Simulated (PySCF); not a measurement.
**C3H10SSi2: a changed input and its effect**

System: C3H10SSi2, SMILES [SiH3]S[SiH2]C1CC1.
Method of run A: GIAO KT3/pcSseg-1 NMR shielding, non-relativistic, gas phase (PySCF 2.14.0).

The geometry comes from this level: PBE0-D3(BJ)/def2-SVP. Text and figures count atoms from 1; the logs count them from 0 in places.

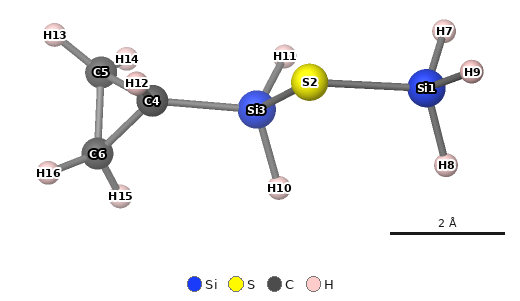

**Figure 1.** The structure as given in the input (ball-and-stick view, seen at a tilt; atoms are numbered from 1 in the order of the input).

The input, run A:
```
{"job": {"kind": "nmr", "xc": "KT3", "basis": "pcSseg-1", "pop": false}, "charge": 0, "multiplicity": 1}
Si     3.996297     0.128888    -0.565815
S      2.249776     1.049408     0.277981
Si     0.758399    -0.376584    -0.345930
C     -0.892943     0.307789     0.195265
C     -2.135028     0.093012    -0.637100
C     -1.998276    -0.602980     0.674610
H      3.889615     0.032916    -2.052674
H      4.201971    -1.244089    -0.013966
H      5.146856     1.000772    -0.196257
H      1.040254    -1.709157     0.275476
H      0.825161    -0.560100    -1.830610
H     -0.827549     1.276765     0.702816
H     -2.841320     0.923783    -0.716972
H     -2.048375    -0.501226    -1.552399
H     -1.816214    -1.682400     0.673995
H     -2.608588    -0.259667     1.514271
```

The first line tells a small driver script what to run in PySCF; the rest is the geometry in Å.

Hardware: 1 CPU thread, shared host.

Output (run A):
```
coarse grid: 14336 points
cycle   1  E = -1106.7466937376  dE =  3.027e-01  |g| = 4.828e-01  |ddm| = 3.591e+00
cycle   2  E = -1106.6537905309  dE =  9.290e-02  |g| = 7.495e-01  |ddm| = 1.439e+00
cycle   3  E = -1106.8127640252  dE = -1.590e-01  |g| = 6.911e-02  |ddm| = 9.705e-01
cycle   4  E = -1106.8140776914  dE = -1.314e-03  |g| = 2.345e-02  |ddm| = 1.186e-01
cycle   5  E = -1106.8142153960  dE = -1.377e-04  |g| = 8.680e-03  |ddm| = 3.389e-02
cycle   6  E = -1106.8142342200  dE = -1.882e-05  |g| = 2.070e-03  |ddm| = 1.018e-02
cycle   7  E = -1106.8142355390  dE = -1.319e-06  |g| = 3.403e-04  |ddm| = 2.995e-03
final grid: 122944 points
cycle   8  E = -1106.8783377234  dE = -1.983e-04  |g| = 1.538e-02  |ddm| = 3.745e-02
cycle   9  E = -1106.8783308210  dE =  6.902e-06  |g| = 1.105e-02  |ddm| = 1.970e-02
cycle  10  E = -1106.8783495349  dE = -1.871e-05  |g| = 4.817e-03  |ddm| = 1.777e-02
cycle  11  E = -1106.8783564925  dE = -6.958e-06  |g| = 4.082e-04  |ddm| = 6.902e-03
cycle  12  E = -1106.8783565466  dE = -5.416e-08  |g| = 1.292e-04  |ddm| = 9.097e-04
cycle  13  E = -1106.8783565515  dE = -4.856e-09  |g| = 3.660e-05  |ddm| = 1.915e-04
cycle  14  E = -1106.8783565519  dE = -3.752e-10  |g| = 9.961e-06  |ddm| = 4.901e-05
converged SCF energy = -1106.8783565519

GIAO shielding tensors (ppm)
atom      isotropic    diamagn.    paramagn.     s11        s22        s33       span
  0 Si     418.554     879.918    -461.364    373.025    403.648    478.990    105.964
  1 S      806.482    1062.933    -256.451    767.191    796.542    855.714     88.522
  2 Si     374.740     883.534    -508.794    340.027    349.761    434.432     94.404
  3 C      186.562     253.063     -66.501    166.116    166.921    226.647     60.531
  4 C      173.330     252.895     -79.565    146.486    168.128    205.377     58.891
  5 C      173.313     252.486     -79.173    146.564    168.029    205.345     58.780
  6 H       26.852      27.922      -1.071     23.067     25.010     32.478      9.412
  7 H       26.868      27.882      -1.014     23.113     24.967     32.525      9.412
  8 H       26.752      27.074      -0.323     23.086     24.303     32.866      9.781
  9 H       26.791      31.272      -4.481     22.511     26.565     31.298      8.788
 10 H       26.812      31.354      -4.542     22.509     26.763     31.164      8.654
 11 H       31.500      33.056      -1.555     23.585     30.385     40.532     16.946
 12 H       30.380      30.154       0.226     24.802     26.458     39.880     15.079
 13 H       30.920      31.531      -0.611     25.395     28.483     38.881     13.485
 14 H       30.906      31.505      -0.599     25.386     28.465     38.869     13.483
 15 H       30.388      30.155       0.233     24.794     26.463     39.906     15.112
```

For run B the input was changed thus:
```diff
-"xc": "KT3"
+"xc": "PBE0"
-"pop": false
```

What does this change do to the results?

The total energies belong to different methods, so their difference says nothing on which is more stable or more accurate. The HOMO goes from −6.23 to −7.36 eV. The LUMO goes from −0.85 to −0.08 eV. The dipole moment goes from 1.32 to 1.41 D. Of all shieldings, the largest change is that of S2, by +16.4 ppm. The functional changes from KT3 to PBE0. Exact exchange removes part of the self-interaction error of semilocal functionals, which pushes filled and empty levels apart. The SCF takes 12 iterations against 14.

Output (run B):
```
coarse grid: 14336 points
cycle   1  E = -1096.8685344487  dE =  3.974e-01  |g| = 3.629e-01  |ddm| = 3.539e+00
cycle   2  E = -1096.8562873496  dE =  1.225e-02  |g| = 4.277e-01  |ddm| = 8.468e-01
cycle   3  E = -1096.9058192320  dE = -4.953e-02  |g| = 3.214e-02  |ddm| = 4.950e-01
cycle   4  E = -1096.9060140929  dE = -1.949e-04  |g| = 1.317e-02  |ddm| = 4.340e-02
cycle   5  E = -1096.9060491732  dE = -3.508e-05  |g| = 5.394e-03  |ddm| = 1.785e-02
cycle   6  E = -1096.9060563672  dE = -7.194e-06  |g| = 7.160e-04  |ddm| = 5.672e-03
final grid: 122944 points
cycle   7  E = -1096.9427239675  dE = -2.254e-05  |g| = 7.494e-03  |ddm| = 2.374e-02
cycle   8  E = -1096.9427153353  dE =  8.632e-06  |g| = 9.387e-03  |ddm| = 1.599e-02
cycle   9  E = -1096.9427381380  dE = -2.280e-05  |g| = 3.566e-04  |ddm| = 9.163e-03
cycle  10  E = -1096.9427381607  dE = -2.267e-08  |g| = 1.040e-04  |ddm| = 4.519e-04
cycle  11  E = -1096.9427381628  dE = -2.068e-09  |g| = 4.355e-05  |ddm| = 1.233e-04
cycle  12  E = -1096.9427381633  dE = -5.239e-10  |g| = 5.477e-06  |ddm| = 5.709e-05
converged SCF energy = -1096.9427381633

GIAO shielding tensors (ppm)
atom      isotropic    diamagn.    paramagn.     s11        s22        s33       span
  0 Si     404.160     877.789    -473.629    358.530    389.113    464.838    106.308
  1 S      822.845    1060.854    -238.009    783.845    809.805    874.885     91.040
  2 Si     358.532     881.025    -522.494    322.504    332.822    420.269     97.765
  3 C      190.104     253.258     -63.154    169.184    170.586    230.542     61.358
  4 C      176.328     252.977     -76.649    147.973    172.087    208.924     60.951
  5 C      176.296     252.527     -76.231    148.036    171.976    208.876     60.840
  6 H       26.703      27.487      -0.784     22.790     24.893     32.427      9.637
  7 H       26.723      27.444      -0.721     22.836     24.858     32.475      9.639
  8 H       26.555      26.793      -0.238     22.751     24.067     32.847     10.096
  9 H       26.665      30.720      -4.055     22.211     26.526     31.258      9.047
 10 H       26.685      30.815      -4.130     22.209     26.724     31.124      8.915
 11 H       31.471      32.635      -1.164     23.294     30.100     41.019     17.725
 12 H       30.330      30.119       0.211     24.567     26.034     40.390     15.823
 13 H       30.861      31.200      -0.339     25.086     28.109     39.387     14.301
 14 H       30.847      31.157      -0.309     25.079     28.089     39.374     14.295
 15 H       30.338      30.104       0.234     24.559     26.040     40.414     15.856
```

The two runs side by side:

| quantity | run A | run B |
| --- | --- | --- |
| outcome | converged | converged |
| total energy (hartree) | −1106.878357 | −1096.942738 |
| HOMO (eV) | −6.23 | −7.36 |
| LUMO (eV) | −0.85 | −0.08 |
| dipole moment (D) | 1.32 | 1.41 |
| shielding of Si1 (ppm) | 418.6 | 404.2 |
| shielding of S2 (ppm) | 806.5 | 822.8 |
| shielding of Si3 (ppm) | 374.7 | 358.5 |
| shielding of C4 (ppm) | 186.6 | 190.1 |
| shielding of C5 (ppm) | 173.3 | 176.3 |
| shielding of C6 (ppm) | 173.3 | 176.3 |
| shielding of H9 (ppm) | 26.8 | 26.6 |
| SCF iterations | 14 | 12 |
| basis functions | 173 | 173 |
| wall time (shared host) | 22 s | 21 s |
